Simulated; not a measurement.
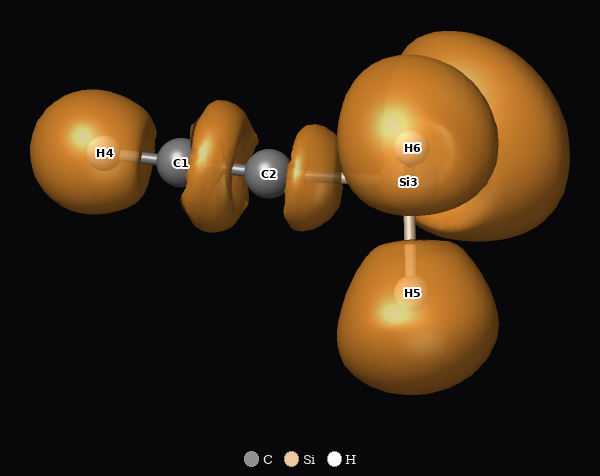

The picture shows: C2H3Si (SMILES [CH-]=C=[SiH2]) (charge −1). Isosurface of the electron localisation function at 0.8 (orange), seen at an oblique angle. Only the valence region is drawn (cores and ρ < 0.01 e/Å³ removed).

Geometry: PBE0-D4/def2-TZVPD.

Computed with an electronic-structure code, RKS PBE0-D4/def2-TZVPPD.

Input file:

```
crystal:
  periodic: [false, false, false]
  atoms:
    - {symbol: C, position_ang: [-0.572746, -1.569670, -0.197535]}
    - {symbol: C, position_ang: [-0.299345, -0.386843, -0.087541]}
    - {symbol: Si, position_ang: [-0.112216, 1.489559, 0.026376]}
    - {symbol: H, position_ang: [-0.804748, -2.604446, -0.291979]}
    - {symbol: H, position_ang: [1.164158, 1.575423, -0.822341]}
    - {symbol: H, position_ang: [0.624897, 1.495987, 1.373021]}
basis:
  gaussian: {orbitals: "def2-TZVPPD.json"}
total_charge: -1
hamiltonian: {xc: pbe0, dispersion: d4}
output: {orbitals: {seedname: orbitals}}
```

Command:

```sh
dft run in.yaml --threads 2 --pin off --events-out ev --progress --plain --max-ram 4352MiB
```

> What do the ELF domains correspond to?

At this value the surface marks out one region between bonded C–C atoms (shared pairs), one region between bonded C–Si atoms (shared pairs), three regions around hydrogen nuclei and one lobe on Si, pointing away from the bonds (lone pairs).

Values along some short contacts:
C–C (1.22 Å): the ELF peaks at about 0.85 between the atoms (a short, multiple covalent bond). C–Si (1.89 Å): the ELF peaks at about 0.95 between the atoms; a covalent bond.

Timing: the PBE0-D4/def2-TZVPPD run behind this (6 atoms in its input) took 2.3 s of wall time on 2 threads of Intel Xeon Platinum 8259CL. The host was shared with other jobs. The program was a development build.
